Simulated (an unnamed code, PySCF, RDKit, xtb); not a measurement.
# CH6FGaN+: a search for the lowest isomer, part 2 of 2

Only the formula CH6FGaN+ is given (charge +1). Aim: find the structure of lowest free energy at 298.15 K, then its properties.

xtb, the unnamed code and PySCF; isolated molecules. Earlier steps stand in the parts before.

### 11 c365a at CCSD(T)/def2-SVP

Contents of input.yaml:

```yaml
crystal:
  periodic: [false, false, false]
  atoms:
    - {symbol: C, position_ang: [-1.574817, 0.394384, -0.892347]}
    - {symbol: F, position_ang: [0.980354, 1.019319, -2.486069]}
    - {symbol: Ga, position_ang: [0.986011, -0.640782, -2.005077]}
    - {symbol: N, position_ang: [-0.485416, -0.605576, -0.607313]}
    - {symbol: H, position_ang: [-1.120259, 1.382349, -1.030650]}
    - {symbol: H, position_ang: [-2.288498, 0.413212, -0.058407]}
    - {symbol: H, position_ang: [-2.094635, 0.103933, -1.814507]}
    - {symbol: H, position_ang: [-0.056924, -0.379952, 0.301382]}
    - {symbol: H, position_ang: [-0.890465, -1.541229, -0.474637]}
    - {symbol: H, position_ang: [1.745275, -1.922652, -2.358268]}
basis:
  gaussian:
    orbitals: def2-SVP
correlation:
  method: ccsd_t
  frozen_orbitals: {C: 1, "N": 1, H: 0, Ga: 9, F: 1}
total_charge: 1
```

Launch:

```
dft run input.yaml --threads 2 --pin off --max-ram 4350MiB --events-out events.jsonl --progress --plain --runs-dir runs
```

Output, shortened:

```text
Warning: RAYON_NUM_THREADS=2 ignored (pool sized by the plan → 2); use --threads N
Functional definition: HF
  name "HF"
[...]
1050 factors; integrals over basis functions are off by at most 1.4e-3 eV
[...]
mean field -57631.67384866 eV, -2117.9249497866 hartree, gradient 1.0e-6 eV, S^2 0.000000; 0 other end points of the search recorded, 0 dependent functions left out
12 core orbitals not correlated: weight in the atoms' cores, before any rotation towards them, 1.000 or more for the frozen orbitals, at most 0.000 for the correlated occupied ones
reference -57631.67384866 eV, -2117.9249497866 hartree; 17, 17 occupied and 75, 75 virtual orbitals, 1050 factors
second order -19.43239759 eV of doubles, -0.00000000 eV of singles
cycle   1  -19.39347174 eV  change    3.9e-2 eV  update   1.1e-1
[...]
cycle   9  -20.08061376 eV  change    7.6e-6 eV  update   2.8e-5
perturbative correction -0.50759417 eV, -0.0186537418 hartree
Total energy: -57652.26205659 eV, -2118.6815524731 hartree
```

Run time: 8.4 s. Hardware: 2 threads of Intel Xeon 6975P-C (Granite Rapids), shared host.

### 12 Free energies and the winner

Energies in kcal/mol from c479b; G adds the thermal terms to the CCSD(T)/def2-SVP + MP2/def2-TZVPP - MP2/def2-SVP energy. The columns left of the relaxed level are at the tight-binding geometries.

| label | SMILES | spin | GFN2-xTB | HF/STO-3G | r2SCAN-D4/def2-SVP | B3LYP-D3(BJ)/def2-SVP | HF/def2-SVP | MP2/def2-SVP | CCSD(T)/def2-SVP + MP2/def2-TZVPP - MP2/def2-SVP | G | share at equilibrium | T1 |
| --- | --- | --- | --- | --- | --- | --- | --- | --- | --- | --- | --- | --- |
| c479b | [CH3][Ga]([NH3+])[F] | singlet | 0.0 | 0.0 | 0.0 | 0.0 | 0.0 | 0.0 | 0.0 | 0.0 | 100.0 % | 0.013 |
| c365a | C[NH2+][GaH][F] | singlet | 7.0 | -0.8 | 15.6 | 17.4 | 15.8 | 18.8 | 19.4 | 20.2 | < 0.1 % | 0.013 |
| c365c | C[NH2+][GaH][F] | singlet | 6.7 | 0.0 | 15.8 | 17.4 | 15.8 | 18.7 | 19.5 | 21.9 | < 0.1 % | 0.013 |

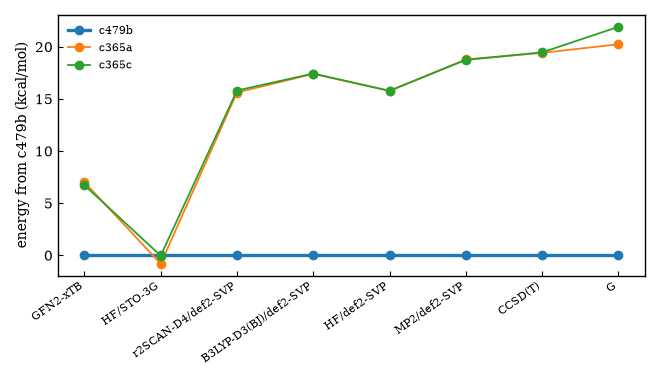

The finalists at each level, measured from c479b.

Lowest found: c479b, `[CH3][Ga]([NH3+])[F]`, a singlet of point group Cs. Bond lengths: C1–Ga3 1.932 Å, F2–Ga3 1.734 Å, Ga3–N4 2.063 Å, C1–H5 1.098 Å, C1–H6 1.101 Å, C1–H7 1.101 Å, N4–H8 1.028 Å, N4–H9 1.028 Å, N4–H10 1.029 Å. Some angles: C1–Ga3–F2 140.4°, C1–Ga3–N4 123.9°, F2–Ga3–N4 95.7°, Ga3–C1–H5 110.6°, Ga3–C1–H6 108.1°, Ga3–C1–H7 108.1°, Ga3–N4–H8 114.3°, Ga3–N4–H9 114.3°, Ga3–N4–H10 107.4°, H5–C1–H6 110.4°.

```xyz
10

C    -3.7322   -1.7832    0.5076
F    -1.0169   -0.7930   -1.3775
Ga   -1.9408   -1.2501    0.0167
N    -0.3860   -1.0697    1.3605
H    -3.7983   -1.9691    1.5880
H    -3.9838   -2.6950   -0.0550
H    -4.4213   -0.9770    0.2137
H    -0.5421   -0.3676    2.0953
H    -0.1421   -1.9437    1.8442
H     0.4459   -0.7743    0.8313
```

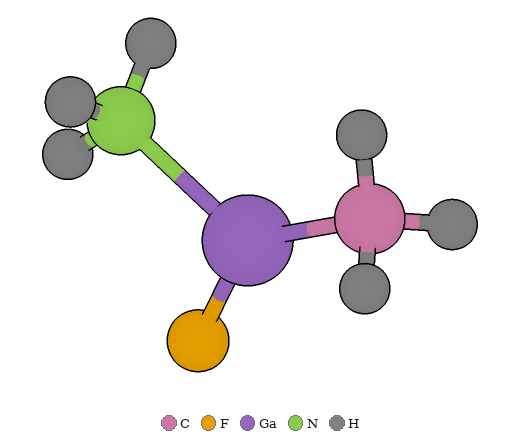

The lowest structure found, seen from a chosen angle (carbon pink, fluorine amber, gallium purple, nitrogen green, hydrogen grey).

### 13 Density, orbitals and dipole (PBE0/def2-TZVPD)

Contents of input.yaml:

```yaml
crystal:
  periodic: [false, false, false]
  atoms:
    - {symbol: C, position_ang: [-3.732199, -1.783198, 0.507617]}
    - {symbol: F, position_ang: [-1.016868, -0.793000, -1.377499]}
    - {symbol: Ga, position_ang: [-1.940757, -1.250108, 0.016650]}
    - {symbol: N, position_ang: [-0.386010, -1.069709, 1.360504]}
    - {symbol: H, position_ang: [-3.798331, -1.969083, 1.588036]}
    - {symbol: H, position_ang: [-3.983808, -2.695013, -0.055017]}
    - {symbol: H, position_ang: [-4.421329, -0.976991, 0.213705]}
    - {symbol: H, position_ang: [-0.542137, -0.367585, 2.095311]}
    - {symbol: H, position_ang: [-0.142130, -1.943701, 1.844199]}
    - {symbol: H, position_ang: [0.445903, -0.774257, 0.831251]}
basis:
  gaussian: {orbitals: def2-TZVPD}
total_charge: 1
hamiltonian: {xc: {name: PBE0}}
output: {forces: true, orbitals: {seedname: orbitals}}
```

Launch:

```
dft run input.yaml --threads 2 --pin off --max-ram 4350MiB --events-out events.jsonl --progress --plain --runs-dir runs
```

Output, shortened:

```text
Warning: RAYON_NUM_THREADS=2 ignored (pool sized by the plan → 2); use --threads N
Functional definition: PBE0
  name "PBE0"
[...]
1280 factors; their error is unknown
[...]
mean field -57704.93538300 eV, -2120.6172615152 hartree, gradient 3.6e-5 eV, S^2 0.000000; 0 other end points of the search recorded, 0 dependent functions left out
[...]
reference -57704.93542094 eV, -2120.6172629094 hartree; 29, 29 occupied and 193, 193 virtual orbitals, 1280 factors
Total energy: -57704.93542094 eV, -2120.6172629094 hartree
Atom 0 at    -3.732199    -1.783198     0.507617 Å, force    -0.050340    -0.013679     0.005548 eV/Å
Atom 1 at    -1.016868    -0.793000    -1.377499 Å, force    -0.142617    -0.079856     0.272747 eV/Å
Atom 2 at    -1.940757    -1.250108     0.016650 Å, force     0.118073     0.041063    -0.067270 eV/Å
Atom 3 at    -0.386010    -1.069709     1.360504 Å, force     0.166164     0.026410     0.097119 eV/Å
Atom 4 at    -3.798331    -1.969083     1.588036 Å, force     0.005493     0.049774    -0.309395 eV/Å
Atom 5 at    -3.983808    -2.695013    -0.055017 Å, force     0.055247     0.249741     0.166140 eV/Å
Atom 6 at    -4.421329    -0.976991     0.213705 Å, force     0.177621    -0.230768     0.090981 eV/Å
Atom 7 at    -0.542137    -0.367585     2.095311 Å, force     0.044593    -0.243560    -0.247301 eV/Å
Atom 8 at    -0.142130    -1.943701     1.844199 Å, force    -0.092580     0.296595    -0.161264 eV/Å
Atom 9 at     0.445903    -0.774257     0.831251 Å, force    -0.281652    -0.095719     0.152696 eV/Å
Dipole moment:     0.282670    -0.116010     1.176472 e Å
```

Run time: 4.5 s. Hardware: 2 threads of Intel Xeon 6975P-C (Granite Rapids), shared host; peak memory 0.6 GiB.

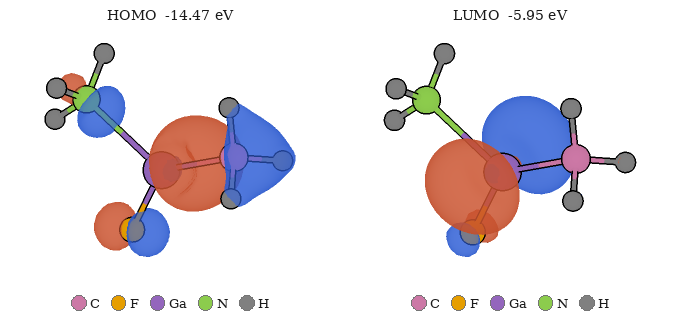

Frontier orbitals of this run, surfaces at ±0.2 Å^-3/2.

### 14 Frequencies after a tight-binding relaxation (GFN2-xTB)

Contents of start.xyz:

```xyz
10
c479b
C     -3.732199    -1.783198     0.507617
F     -1.016868    -0.793000    -1.377499
Ga    -1.940757    -1.250108     0.016650
N     -0.386010    -1.069709     1.360504
H     -3.798331    -1.969083     1.588036
H     -3.983808    -2.695013    -0.055017
H     -4.421329    -0.976991     0.213705
H     -0.542137    -0.367585     2.095311
H     -0.142130    -1.943701     1.844199
H      0.445903    -0.774257     0.831251
```

Launch:

```
xtb start.xyz --gfn 2 --ohess tight --chrg 1
```

Output, shortened:

```text
* xtb version 6.7.1
[...]
          :  # basis functions                  28          :
[...]
          :  # electrons                        24          :
[...]
          :  Hamiltonian                  GFN2-xTB          :
[...]
          :  net charge                          1          :
          :  unpaired electrons                  0          :
[...]
   *** convergence criteria satisfied after 12 iterations ***
[...]
   *** GEOMETRY OPTIMIZATION CONVERGED AFTER 11 ITERATIONS ***
[...]
   *** convergence criteria satisfied after 3 iterations ***
[...]
         ::                     SUMMARY                     ::
         :::::::::::::::::::::::::::::::::::::::::::::::::::::
         :: total energy             -13.682531507745 Eh    ::
         :: gradient norm              0.000259223654 Eh/a0 ::
         :: HOMO-LUMO gap              4.005361580833 eV    ::
         ::.................................................::
         :: SCC energy               -13.791016739206 Eh    ::
         :: -> isotropic ES            0.131347394053 Eh    ::
         :: -> anisotropic ES         -0.015098847311 Eh    ::
         :: -> anisotropic XC          0.005261019858 Eh    ::
         :: -> dispersion             -0.003189028415 Eh    ::
         :: repulsion energy           0.108485231461 Eh    ::
         :: add. restraining           0.000000000000 Eh    ::
         :: total charge               1.000000000000 e     ::
         :::::::::::::::::::::::::::::::::::::::::::::::::::::
[...]
        12        2.0000           -0.6356448             -17.2968 (HOMO)
        13                         -0.4884505             -13.2914 (LUMO)
[...]
molecular dipole:
                 x           y           z       tot (Debye)
 q only:       -3.631      -2.756       2.557
   full:       -3.433      -2.748       2.821      13.280
molecular quadrupole (traceless):
[...]
          | TOTAL ENERGY              -13.682531507745 Eh   |
          | TOTAL ENTHALPY            -13.603968793706 Eh   |
          | TOTAL FREE ENERGY         -13.644348125105 Eh   |
          | GRADIENT NORM               0.000259229152 Eh/α |
[...]
```

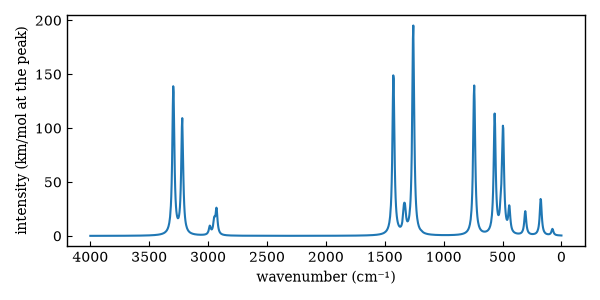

Harmonic infrared spectrum, unscaled, lines broadened by 10 cm⁻¹.

### 15 Electronic excitations (TD-B3LYP/def2-SVPD)

An in-house driver calls PySCF's response routines at TD-B3LYP/def2-SVPD; it has no typed input.

Output:

```text
coarse grid: 37848 points
cycle   1  E = -2120.5353411962  dE = -1.771e-01  |g| = 8.651e-01  |ddm| = 4.064e+00
cycle   2  E = -2120.1386393361  dE =  3.967e-01  |g| = 1.786e+00  |ddm| = 2.526e+00
cycle   3  E = -2120.6507962379  dE = -5.122e-01  |g| = 2.744e-01  |ddm| = 1.676e+00
cycle   4  E = -2120.6638334077  dE = -1.304e-02  |g| = 6.029e-02  |ddm| = 3.069e-01
cycle   5  E = -2120.6644372561  dE = -6.038e-04  |g| = 8.753e-03  |ddm| = 5.391e-02
cycle   6  E = -2120.6644489009  dE = -1.164e-05  |g| = 3.985e-03  |ddm| = 1.238e-02
cycle   7  E = -2120.6644528829  dE = -3.982e-06  |g| = 7.580e-04  |ddm| = 4.589e-03
final grid: 79328 points
cycle   8  E = -2120.6644179120  dE =  7.326e-08  |g| = 1.125e-03  |ddm| = 2.926e-03
cycle   9  E = -2120.6644174989  dE =  4.130e-07  |g| = 1.821e-03  |ddm| = 3.017e-03
cycle  10  E = -2120.6644181768  dE = -6.779e-07  |g| = 1.474e-04  |ddm| = 1.789e-03
cycle  11  E = -2120.6644181804  dE = -3.538e-09  |g| = 3.347e-05  |ddm| = 1.200e-04
cycle  12  E = -2120.6644181806  dE = -2.055e-10  |g| = 4.680e-06  |ddm| = 3.676e-05
converged SCF energy = -2120.6644181806

Static polarisability (au): isotropic 43.877, principal 34.875 41.887 54.868

Singlet excitations
state   eV       nm        f      main configurations
  1   6.8881    180.0   0.02307   H->L 0.97
  2   7.4674    166.0   0.26084   H->L+1 0.88
  3   7.8698    157.5   0.00600   H-1->L 0.97
  4   8.0531    154.0   0.00596   H-1->L+1 0.61, H-2->L 0.36
  5   8.0981    153.1   0.01357   H-2->L+1 0.95
  6   8.3069    149.3   0.05662   H-2->L 0.43, H-1->L+1 0.18, H->L+2 0.15
  7   8.4535    146.7   0.00103   H-3->L 0.97
  8   8.7228    142.1   0.01838   H-3->L+1 0.71, H->L+2 0.14

Triplet excitations (Tamm-Dancoff, eV): 6.2321 6.3292 7.5528
```

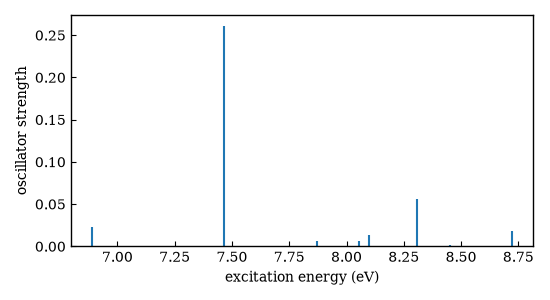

Vertical excitations as sticks.

The roots found:

| excited state | energy (eV) | strength |
| --- | --- | --- |
| 1 | 6.888 | 0.0231 |
| 2 | 7.467 | 0.2608 |
| 3 | 7.870 | 0.0060 |
| 4 | 8.053 | 0.0060 |
| 5 | 8.098 | 0.0136 |
| 6 | 8.307 | 0.0566 |
| 7 | 8.454 | 0.0010 |
| 8 | 8.723 | 0.0184 |

### 16 NMR shieldings (GIAO PBE0/pcSseg-1)

An in-house driver calls PySCF's response routines at GIAO PBE0/pcSseg-1; it has no typed input.

Output:

```text
coarse grid: 37848 points
cycle   1  E = -2120.1523983976  dE = -2.182e-01  |g| = 1.179e+00  |ddm| = 2.824e+00
cycle   2  E = -2119.8085976925  dE =  3.438e-01  |g| = 1.917e+00  |ddm| = 1.813e+00
cycle   3  E = -2120.2921877409  dE = -4.836e-01  |g| = 3.355e-01  |ddm| = 1.222e+00
cycle   4  E = -2120.3085193213  dE = -1.633e-02  |g| = 7.905e-02  |ddm| = 2.054e-01
cycle   5  E = -2120.3092950954  dE = -7.758e-04  |g| = 8.559e-03  |ddm| = 4.490e-02
cycle   6  E = -2120.3093075199  dE = -1.242e-05  |g| = 4.187e-03  |ddm| = 8.974e-03
cycle   7  E = -2120.3093118231  dE = -4.303e-06  |g| = 6.965e-04  |ddm| = 3.421e-03
final grid: 79328 points
cycle   8  E = -2120.3092841618  dE =  3.486e-08  |g| = 9.472e-04  |ddm| = 1.156e-03
cycle   9  E = -2120.3092839695  dE =  1.923e-07  |g| = 1.379e-03  |ddm| = 1.392e-03
cycle  10  E = -2120.3092843350  dE = -3.655e-07  |g| = 1.070e-04  |ddm| = 8.335e-04
cycle  11  E = -2120.3092843365  dE = -1.489e-09  |g| = 1.974e-05  |ddm| = 6.100e-05
cycle  12  E = -2120.3092843365  dE = -5.502e-11  |g| = 5.000e-06  |ddm| = 1.161e-05
converged SCF energy = -2120.3092843365

GIAO shielding tensors (ppm)
atom      isotropic    diamagn.    paramagn.     s11        s22        s33       span
  0 C      185.935     254.479     -68.545    176.263    180.646    200.895     24.632
  1 F      268.725     476.982    -208.257    118.004    317.352    370.820    252.816
  2 Ga    1507.487    2640.645   -1133.159   1218.935   1283.256   2020.268    801.333
  3 N      225.702     322.335     -96.633    218.513    221.308    237.285     18.772
  4 H       29.822      26.888       2.934     24.233     27.093     38.138     13.904
  5 H       29.500      24.529       4.971     23.950     26.096     38.455     14.504
  6 H       29.500      26.882       2.618     23.948     26.096     38.456     14.508
  7 H       28.098      30.436      -2.337     21.927     23.403     38.966     17.039
  8 H       28.098      27.907       0.191     21.926     23.402     38.965     17.039
  9 H       27.787      33.071      -5.284     20.739     24.426     38.195     17.456
```

Isotropic shieldings, averaged over atoms that the bond graph makes equivalent (absolute, not shifts):

| atoms | shielding (ppm) |
| --- | --- |
| C1 | 185.9 |
| F2 | 268.7 |
| Ga3 | 1507.5 |
| N4 | 225.7 |
| H5, H6, H7 | 29.61 |
| H8, H9, H10 | 27.99 |

### 17 One electron fewer at the same geometry (PBE0/def2-TZVPD)

Edit input.yaml of step 13 so:

```diff
@@ -14,5 +14,9 @@
 basis:
-  gaussian: {orbitals: def2-TZVPD}
-total_charge: 1
-hamiltonian: {xc: {name: PBE0}}
-output: {forces: true, orbitals: {seedname: orbitals}}
+  gaussian:
+    orbitals: def2-TZVPD
+total_charge: 2
+magnetization:
+  spin_polarized: true
+  initial_magnetization: 1
+hamiltonian:
+  xc: pbe0
```

Launch:

```
dft run input.yaml --threads 2 --pin off --max-ram 4350MiB --events-out events.jsonl --progress --plain --runs-dir runs
```

Output:

```text
Warning: RAYON_NUM_THREADS=2 ignored (pool sized by the plan → 2); use --threads N
[... 2 set-up lines as earlier in the session ...]
  parameter a = 0.25
  parameter kappa = 0.804
  parameter beta = 0.06672455060314922
  exchange = (1 - a)*pbe_x(kappa = kappa, mu = beta*pi^2/3) + a*exact_x
  correlation = pbe_c(beta = beta)
1280 factors; their error is unknown
mean field evaluation 1: about -57660.5289 eV, gradient 9.3e1 eV
mean field evaluation 2: about -57510.2234 eV, gradient 1.9e2 eV
mean field evaluation 4: about -57687.2457 eV, gradient 1.4e1 eV
mean field evaluation 8: about -57688.0550 eV, gradient 6.4e-1 eV
mean field evaluation 16: about -57688.2205 eV, gradient 3.5e-3 eV
mean field -57688.22052559 eV, -2120.0030018350 hartree, gradient 5.0e-5 eV, S^2 0.760319; 2 other end points of the search recorded, 0 dependent functions left out
reference -57688.22056154 eV, -2120.0030031563 hartree; 29, 28 occupied and 193, 194 virtual orbitals, 1280 factors
Total energy: -57688.22056154 eV, -2120.0030031563 hartree
```

Wall time 8.7 s (2 threads of Intel Xeon 6975P-C (Granite Rapids), shared host); peak memory 0.75 GiB.

Difference from the parent: 16.71 eV.

### 18 One electron more at the same geometry (PBE0/def2-TZVPD)

Edit input.yaml of step 17 so:

```diff
@@ -14,9 +14,5 @@
 basis:
-  gaussian:
-    orbitals: def2-TZVPD
-total_charge: 2
-magnetization:
-  spin_polarized: true
-  initial_magnetization: 1
-hamiltonian:
-  xc: pbe0
+  gaussian: {orbitals: def2-TZVPD}
+magnetization: {spin_polarized: true, initial_magnetization: 1}
+hamiltonian: {xc: pbe0}
+scf: {lower_state_search: off}
```

Launch:

```
dft run input.yaml --threads 2 --pin off --max-ram 4350MiB --events-out events.jsonl --progress --plain --runs-dir runs
```

Output, shortened:

```text
Warning: RAYON_NUM_THREADS=2 ignored (pool sized by the plan → 2); use --threads N
[... 2 set-up lines as earlier in the session ...]
[...]
1280 factors; their error is unknown
[...]
mean field -57709.29257525 eV, -2120.7773853769 hartree, gradient 1.2e-6 eV, S^2 0.751616; 0 other end points of the search recorded, 0 dependent functions left out
reference -57709.29262969 eV, -2120.7773873778 hartree; 30, 29 occupied and 192, 193 virtual orbitals, 1280 factors
Total energy: -57709.29262969 eV, -2120.7773873778 hartree
Checks for a lower state left out: stability, starts, cluster_reference, orbital_swaps, neighbouring_geometries, increment
```

Wall time 11 s (2 threads of Intel Xeon 6975P-C (Granite Rapids), shared host); peak memory 1.1 GiB.

Parent less the species with the added electron: 4.36 eV.

### 19 The triplet at the same geometry (PBE0/def2-TZVPD)

Edit input.yaml of step 18 so:

```diff
@@ -6,3 +6,3 @@
     - {symbol: Ga, position_ang: [-1.940757, -1.250108, 0.016650]}
-    - {symbol: N, position_ang: [-0.386010, -1.069709, 1.360504]}
+    - {symbol: "N", position_ang: [-0.386010, -1.069709, 1.360504]}
     - {symbol: H, position_ang: [-3.798331, -1.969083, 1.588036]}
@@ -15,4 +15,4 @@
   gaussian: {orbitals: def2-TZVPD}
-magnetization: {spin_polarized: true, initial_magnetization: 1}
+total_charge: 1
+magnetization: {spin_polarized: true, initial_magnetization: 2}
 hamiltonian: {xc: pbe0}
-scf: {lower_state_search: off}
```

Launch:

```
dft run input.yaml --threads 2 --pin off --max-ram 4350MiB --events-out events.jsonl --progress --plain --runs-dir runs
```

Output, shortened:

```text
Warning: RAYON_NUM_THREADS=2 ignored (pool sized by the plan → 2); use --threads N
[... 7 set-up lines as earlier in the session ...]
1280 factors; their error is unknown
mean field evaluation 1: about -57680.2587 eV, gradient 7.4e1 eV
mean field evaluation 2: about -57590.0836 eV, gradient 1.6e2 eV
mean field evaluation 4: about -57698.0000 eV, gradient 1.1e1 eV
mean field evaluation 8: about -57698.3831 eV, gradient 2.8e-1 eV
mean field evaluation 16: about -57698.5528 eV, gradient 5.8e-3 eV
mean field evaluation 32: about -57698.5528 eV, gradient 4.6e-5 eV
mean field -57698.55276325 eV, -2120.3827045658 hartree, gradient 6.1e-6 eV, S^2 2.006383; 4 other end points of the search recorded, 0 dependent functions left out
reference -57698.55282616 eV, -2120.3827068774 hartree; 30, 28 occupied and 192, 194 virtual orbitals, 1280 factors
Total energy: -57698.55282616 eV, -2120.3827068774 hartree
```

Wall time 22 s (2 threads of Intel Xeon 6975P-C (Granite Rapids), shared host); peak memory 1.1 GiB.

It lies 6.38 eV above the singlet.

### 20 What came out

What follows sums up all 2 parts.

| quantity | value |
| --- | --- |
| lowest structure found | [CH3][Ga]([NH3+])[F], singlet, Cs |
| next finalist | C[NH2+][GaH][F], singlet, 20.2 kcal/mol higher in G |
| share at equilibrium, among the finalists | 100.0 % |
| funnel | 20 starts, 14 minima at GFN2-xTB, 7 screening runs, 3 relaxed, 3 ranked |
| harmonic wavenumbers, lowest and highest (B3LYP-D3(BJ)/def2-SVP) | 21 and 3508 cm⁻¹ |
| rotational constants, same geometry | 0.2105, 0.1384, 0.08606 cm⁻¹ |
| HOMO energy (PBE0/def2-TZVPD) | -14.47 eV |
| LUMO energy (PBE0/def2-TZVPD) | -5.95 eV |
| HOMO–LUMO gap (PBE0/def2-TZVPD) | 8.51 eV |
| lowest excitation (TD-B3LYP/def2-SVPD) | 6.89 eV (f = 0.023) |
| strongest of the states computed, same level | 7.47 eV (f = 0.261) |
| lowest triplet excitation, same level, Tamm-Dancoff | 6.23 eV |
| vertical ionisation energy | 16.71 eV |
| vertical recombination energy (electron added) | 4.36 eV |
| vertical triplet less singlet | +6.38 eV |

What this shows: `[CH3][Ga]([NH3+])[F]` comes out lowest. Among the finalists first place is clear (20.2 kcal/mol); structures outside the list aren't covered. GFN2-xTB, r2SCAN-D4/def2-SVP, B3LYP-D3(BJ)/def2-SVP, HF/def2-SVP and MP2/def2-SVP already put its bonding pattern lowest among the structures in one piece; HF/STO-3G favours the singlet C[NH2+][GaH][F]. One minimum inside the window was never screened. The search is not exhaustive (a finite list of starts, one conformer a finalist), so a lower isomer can't be ruled out. Patterns outside the rules of the enumeration were met only by chance.
